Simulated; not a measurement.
GaAs$_{3}$N$_{4}$

Input file:

```
crystal:
  lattice:
    - [5.3136706329, 0.0, 0.0]
    - [0.0, 5.3136706329, 0.0]
    - [0.0, 0.0, 5.3136706329]
  atoms:
    - { symbol: Ga, position: [0.0, 0.0, 0.0] }
    - { symbol: As, position: [0.0, 0.5, 0.0] }
    - { symbol: As, position: [0.0, 0.0, 0.5] }
    - { symbol: As, position: [0.5, 0.0, 0.0] }
    - { symbol: "N", position: [0.7899562214, 0.2100437786, 0.7899562214] }
    - { symbol: "N", position: [0.2100437786, 0.7899562214, 0.7899562214] }
    - { symbol: "N", position: [0.7899562214, 0.7899562214, 0.2100437786] }
    - { symbol: "N", position: [0.2100437786, 0.2100437786, 0.2100437786] }
kpoints:
  mp_grid: { grid: [4, 4, 4] }
hamiltonian:
  xc: r2scan
  dispersion: rvv10
scf:
  occupations: { method: fermi_dirac, width: 0.03 }
relax:
  f_tol: 0.01
  cell: {}
  max_steps: 120
output:
  write_density: true
  write_potential: true
  elf: true
  volumetric_format: npy
```

Launched as:

```sh
dft run input.yaml --threads 4 --pin off --max-ram 4608MiB --backend cpu --events-out ev --progress --plain --runs-dir out
```

Below, planes, directions and counts refer to the conventional cell (a = 5.32 Å, b = 5.32 Å, c = 5.32 Å, α = 90.00°, β = 90.00°, γ = 90.00°).

The fields are those of the run's last geometry, not of the input's.

Space group P-43m; a cell that goes back to a database of computed crystals (as listed there, or changed since), not necessarily the ambient phase; started from the VCu3S4-215 prototype, which need not be the ambient phase.

These are results of DFT, r2SCAN+rVV10, plane waves, PAW, not measurements.

Q: Predict the valence pseudo-density and electron localisation function between the atoms.

A: Ga–N (1.93 Å): ρ at the midpoint is about 0.79 e/Å³; the ELF peaks at about 0.85 in the valence shell of N, 0.6 Å from its nucleus, and is about 0.50 at the midpoint.
Ga–As (2.66 Å): the density is about 0.28 e/Å³ at the midpoint; the ELF is about 0.25 at the midpoint (no shared electron pair shows on this line).

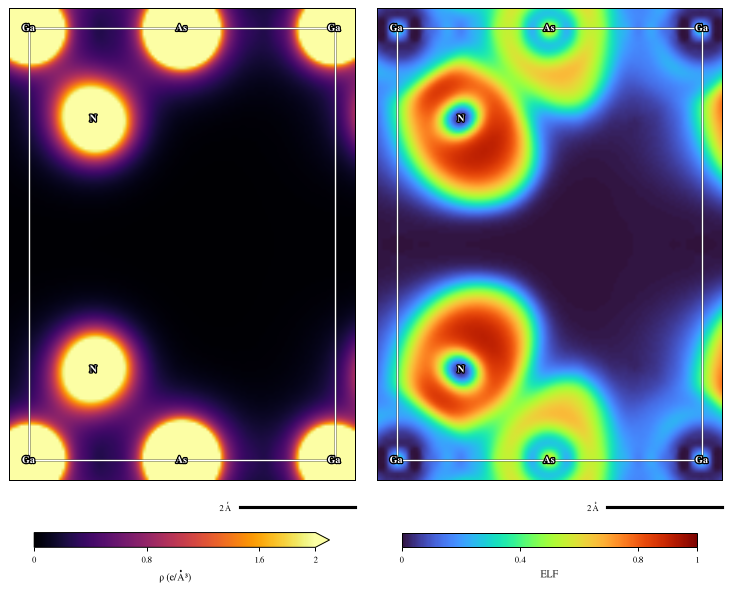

Computed valence pseudo-density and electron localisation function on the (101̄) plane of the conventional cell, in this order. 

Run time: the r2SCAN+rVV10 relaxation behind this (8 atoms in its input) needed 18 s of wall time on 4 threads of Arm Neoverse V1, with a peak memory of 0.87 GiB. The host was shared, and the program was a development build.
